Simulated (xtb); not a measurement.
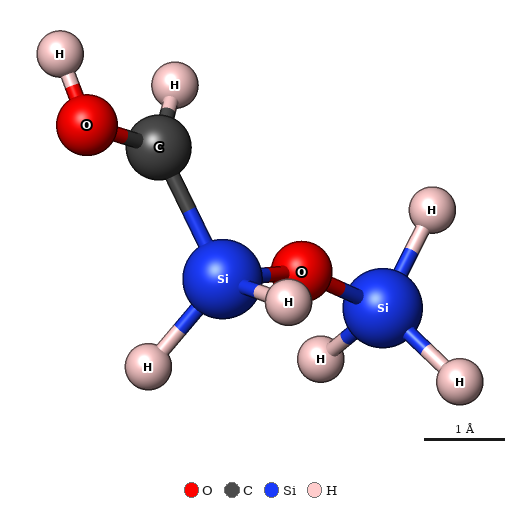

**Figure 1.** The starting structure (ball-and-stick view, seen at a tilt).

**CH7O2Si2: geometry relaxation (part 1 of 4)**

- system: CH7O2Si2, multiplicity 2, SMILES O[CH][SiH2]O[SiH3]
- method: GFN2-xTB (xtb 6.7.1)

The geometry comes from this level: GFN2-xTB.

### Input file (struc.xyz)
```
12

O     -2.06944     1.62233     1.72785
C     -0.98220     1.26685     0.98775
Si    -0.82838    -0.46617     0.36403
O      0.58971    -0.46263    -0.43432
Si     1.79497    -0.96391    -1.38061
H     -2.02201     2.54820     1.99266
H     -0.24660     2.03826     0.80213
H     -0.72233    -1.47520     1.42627
H     -1.87826    -0.84696    -0.59092
H      2.92493    -0.10507    -1.03157
H      1.37346    -0.78351    -2.76979
H      2.06615    -2.37220    -1.09348
```

Machine: 1 thread of Intel Xeon @ 2.70GHz, 189 GiB of memory available, shared host.

Launch command:
```bash
xtb struc.xyz --opt vtight --gfn 2 --uhf 1 | tee out.txt
```

### Output
```
* xtb version 6.7.1
   ID    Z sym.   atoms
    1    8 O      1, 4
    2    6 C      2
    3   14 Si     3, 5
    4    1 H      6-12

           -------------------------------------------------
          |                Calculation Setup                |
           -------------------------------------------------

          program call               : xtb struc.xyz --opt vtight --gfn 2 --uhf 1
          coordinate file            : struc.xyz
          omp threads                :                     1

           -------------------------------------------------
          |                 G F N 2 - x T B                 |
           -------------------------------------------------

      * Hamiltonian:
        H0-scaling (s, p, d)           1.850000    2.230000    2.230000
        zeta-weighting                 0.500000
      * Dispersion:
        s8                             2.700000
        a1                             0.520000
        a2                             5.000000
        s9                             5.000000
      * Repulsion:
        kExp                           1.500000    1.000000
        rExp                           1.000000
      * Coulomb:
        alpha                          2.000000
        third order                    shell-resolved
        anisotropic                    true
        a3                             3.000000
        a5                             4.000000
        cn-shift                       1.200000
        cn-exp                         4.000000
        max-rad                        5.000000

          ...................................................
          :                      SETUP                      :
          :.................................................:
          :  # basis functions                  39          :
          :  # atomic orbitals                  37          :
          :  # shells                           19          :
          :  # electrons                        31          :
          :  max. iterations                   250          :
          :  Hamiltonian                  GFN2-xTB          :
          :  restarted?                      false          :
          :  GBSA solvation                  false          :
          :  PC potential                    false          :
          :  electronic temp.          300.0000000     K    :
          :  accuracy                    1.0000000          :
          :  -> integral cutoff          0.2500000E+02      :
          :  -> integral neglect         0.1000000E-07      :
          :  -> SCF convergence          0.1000000E-05 Eh   :
          :  -> wf. convergence          0.1000000E-03 e    :
          :  Broyden damping             0.4000000          :
          :  net charge                          0          :
          :  unpaired electrons                  1          :
          ...................................................

 iter      E             dE          RMSdq      gap      omega  full diag
   1    -17.3704167 -0.173704E+02  0.779E+00    3.08       0.0  T
   2    -17.4618946 -0.914779E-01  0.455E+00    2.48       1.0  T
   3    -17.4646419 -0.274727E-02  0.207E+00    3.38       1.0  T
   4    -17.4667711 -0.212922E-02  0.990E-01    3.10       1.0  T
   5    -17.4671877 -0.416566E-03  0.439E-01    3.30       1.0  T
   6    -17.4679676 -0.779885E-03  0.134E-01    3.21       1.0  T
   7    -17.4679757 -0.812049E-05  0.604E-02    3.19       1.0  T
   8    -17.4679813 -0.561602E-05  0.187E-02    3.19       1.5  T
   9    -17.4679818 -0.495811E-06  0.703E-03    3.19       4.1  T
  10    -17.4679818 -0.206855E-07  0.371E-03    3.19       7.8  T
  11    -17.4679819 -0.422341E-07  0.955E-04    3.19      30.2  T
  12    -17.4679819 -0.204380E-08  0.663E-04    3.19      43.5  T

   *** convergence criteria satisfied after 12 iterations ***

         #    Occupation            Energy/Eh            Energy/eV
      -------------------------------------------------------------
         1        2.0000           -0.7591265             -20.6569
       ...           ...                  ...                  ...
        10        2.0000           -0.4790079             -13.0345
        11        2.0000           -0.4708761             -12.8132
        12        2.0000           -0.4189545             -11.4003
        13        2.0000           -0.4162186             -11.3259
        14        2.0000           -0.4019392             -10.9373
        15        2.0000           -0.4013668             -10.9217
        16        1.0000           -0.3035915              -8.2611 (HOMO)
        17                         -0.1865338              -5.0758 (LUMO)
        18                         -0.1612379              -4.3875
        19                         -0.1589848              -4.3262
        20                         -0.1412846              -3.8445
        21                         -0.1354679              -3.6863
       ...                                ...                  ...
        37                          0.9081956              24.7133
      -------------------------------------------------------------
                  HL-Gap            0.1170577 Eh            3.1853 eV
             Fermi-level           -0.2987709 Eh           -8.1300 eV

 SCC (total)                   0 d,  0 h,  0 min,  0.008 sec
 SCC setup                      ...        0 min,  0.000 sec (  1.240%)
 Dispersion                     ...        0 min,  0.000 sec (  0.987%)
 classical contributions        ...        0 min,  0.000 sec (  0.207%)
 integral evaluation            ...        0 min,  0.001 sec ( 15.821%)
 iterations                     ...        0 min,  0.004 sec ( 51.825%)
 molecular gradient             ...        0 min,  0.002 sec ( 28.138%)
 printout                       ...        0 min,  0.000 sec (  1.697%)

         :::::::::::::::::::::::::::::::::::::::::::::::::::::
         ::                     SUMMARY                     ::
         :::::::::::::::::::::::::::::::::::::::::::::::::::::
         :: total energy             -17.332355707843 Eh    ::
         :: gradient norm              0.000654238974 Eh/a0 ::
         :: HOMO-LUMO gap              3.185303045780 eV    ::
         ::.................................................::
         :: SCC energy               -17.467980122571 Eh    ::
         :: -> isotropic ES            0.063210424711 Eh    ::
         :: -> anisotropic ES          0.003886143273 Eh    ::
         :: -> anisotropic XC         -0.000906120557 Eh    ::
         :: -> dispersion             -0.007316777298 Eh    ::
         :: repulsion energy           0.135624414728 Eh    ::
         :: add. restraining           0.000000000000 Eh    ::
         :: total charge              -0.000000000000 e     ::
         :::::::::::::::::::::::::::::::::::::::::::::::::::::

      -----------------------------------------------------------
     |                   =====================                   |
     |                        A N C O P T                        |
     |                   =====================                   |
     |               Approximate Normal Coordinate               |
     |                Rational Function Optimizer                |
      -----------------------------------------------------------
      -----------------------------------------------------------
     |                   =====================                   |
     |                        A N C O P T                        |
     |                   =====================                   |
     |               Approximate Normal Coordinate               |
     |                Rational Function Optimizer                |
      -----------------------------------------------------------

          ...................................................
          :                      SETUP                      :
          :.................................................:
          :   optimization level         verytight          :
          :   max. optcycles                   240          :
          :   ANC micro-cycles                  20          :
          :   degrees of freedom                30          :
          :.................................................:
          :   RF solver                   davidson          :
          :   write xtbopt.log                true          :
          :   linear?                        false          :
          :   energy convergence         0.1000000E-06 Eh   :
          :   grad. convergence          0.2000000E-03 Eh/α :
          :   maxmium RF displ.          1.0000000          :
          :   Hlow (freq-cutoff)         0.1000000E-01      :
          :   Hmax (freq-cutoff)         5.0000000          :
          :   S6 in model hess.         20.0000000          :
          ...................................................

generating ANC from exact Hessian ...
Using Lindh-Hessian (1995)
 Shifting diagonal of input Hessian by    1.0398998604654812E-002
 Lowest  eigenvalues of input Hessian
    0.010000    0.010084    0.000000    0.000000    0.000000    0.000000
    0.000000    0.000000    0.014740    0.016701    0.020739    0.027051
    0.032104    0.032908    0.033814    0.037515    0.041059    0.044202
 Highest eigenvalues
    0.691373    0.963708    1.106897    1.306509    1.617359    2.239137

........................................................................
.............................. CYCLE    1 ..............................
........................................................................

 iter      E             dE          RMSdq      gap      omega  full diag
   1    -17.4679819 -0.174680E+02  0.138E-04    3.19       0.0  T
   2    -17.4679819 -0.125748E-09  0.915E-05    3.19     315.6  T
   3    -17.4679819 -0.223643E-10  0.563E-05    3.19     512.5  T
     SCC iter.                  ...        0 min,  0.002 sec
     gradient                   ...        0 min,  0.002 sec
 * total energy  :   -17.3323557 Eh     change       -0.1308649E-08 Eh
   gradient norm :     0.0006547 Eh/α   predicted     0.0000000E+00 (-100.00%)
   displ. norm   :     0.0095820 α      lambda       -0.1957986E-05
   maximum displ.:     0.0040815 α      in ANC's #4, #2, #6, ...

........................................................................
.............................. CYCLE    2 ..............................
........................................................................

 iter      E             dE          RMSdq      gap      omega  full diag
   1    -17.4683116 -0.174683E+02  0.150E-02    3.19       0.0  T
   2    -17.4683117 -0.211962E-07  0.103E-02    3.18       2.8  T
   3    -17.4683117  0.738961E-09  0.187E-03    3.19      15.4  T
   4    -17.4683117 -0.352949E-08  0.126E-03    3.19      22.8  T
   5    -17.4683117 -0.365501E-08  0.391E-04    3.19      73.9  T
   6    -17.4683117 -0.733138E-10  0.156E-04    3.19     185.2  T
     SCC iter.                  ...        0 min,  0.002 sec
     gradient                   ...        0 min,  0.002 sec
 * total energy  :   -17.3323574 Eh     change       -0.1718186E-05 Eh
   gradient norm :     0.0002152 Eh/α   predicted    -0.9784785E-06 ( -43.05%)
   displ. norm   :     0.0089389 α      lambda       -0.4783240E-06
   maximum displ.:     0.0047476 α      in ANC's #2, #4, #1, ...

........................................................................
.............................. CYCLE    3 ..............................
........................................................................

 iter      E             dE          RMSdq      gap      omega  full diag
   1    -17.4683555 -0.174684E+02  0.913E-03    3.18       0.0  T
   2    -17.4683555 -0.784413E-08  0.655E-03    3.18       4.4  T
   3    -17.4683555  0.779725E-09  0.124E-03    3.18      23.3  T
   4    -17.4683555 -0.127405E-08  0.508E-04    3.19      56.8  T
   5    -17.4683555 -0.195722E-08  0.311E-04    3.19      92.8  T
     SCC iter.                  ...        0 min,  0.002 sec
     gradient                   ...        0 min,  0.002 sec
 * total energy  :   -17.3323580 Eh     change       -0.5553929E-06 Eh
   gradient norm :     0.0001930 Eh/α   predicted    -0.2396533E-06 ( -56.85%)
   displ. norm   :     0.0169293 α      lambda       -0.6408056E-06
   maximum displ.:     0.0095998 α      in ANC's #1, #2, #4, ...

........................................................................
.............................. CYCLE    4 ..............................
........................................................................

 iter      E             dE          RMSdq      gap      omega  full diag
   1    -17.4683531 -0.174684E+02  0.120E-02    3.18       0.0  T
   2    -17.4683531 -0.157308E-07  0.812E-03    3.19       3.6  T
   3    -17.4683531  0.242897E-07  0.292E-03    3.18       9.9  T
   4    -17.4683531 -0.301997E-07  0.774E-04    3.19      37.3  T
   5    -17.4683531 -0.269587E-09  0.471E-04    3.19      61.3  T
     SCC iter.                  ...        0 min,  0.002 sec
     gradient                   ...        0 min,  0.002 sec
 * total energy  :   -17.3323587 Eh     change       -0.6942836E-06 Eh
   gradient norm :     0.0002246 Eh/α   predicted    -0.3191072E-06 ( -54.04%)
   displ. norm   :     0.0183901 α      lambda       -0.5090117E-06
   maximum displ.:     0.0118258 α      in ANC's #1, #2, #4, ...

........................................................................
.............................. CYCLE    5 ..............................
........................................................................

 iter      E             dE          RMSdq      gap      omega  full diag
   1    -17.4683266 -0.174683E+02  0.117E-02    3.18       0.0  T
   2    -17.4683266 -0.101562E-07  0.767E-03    3.19       3.8  T
   3    -17.4683266  0.202302E-07  0.255E-03    3.19      11.3  T
   4    -17.4683266 -0.254096E-07  0.711E-04    3.19      40.6  T
   5    -17.4683266 -0.556000E-11  0.343E-04    3.19      84.2  T
     SCC iter.                  ...        0 min,  0.002 sec
     gradient                   ...        0 min,  0.003 sec
 * total energy  :   -17.3323593 Eh     change       -0.5824007E-06 Eh
   gradient norm :     0.0002172 Eh/α   predicted    -0.2552120E-06 ( -56.18%)
   displ. norm   :     0.0209438 α      lambda       -0.5016305E-06
   maximum displ.:     0.0145021 α      in ANC's #1, #2, #3, ...

........................................................................
.............................. CYCLE    6 ..............................
........................................................................
```

Time and hardware: the xtb run behind this (12 atoms in its input) took 0.18 s (wall time) on one thread of Intel Xeon at 2.7 GHz. The machine was shared, so the time is rough.
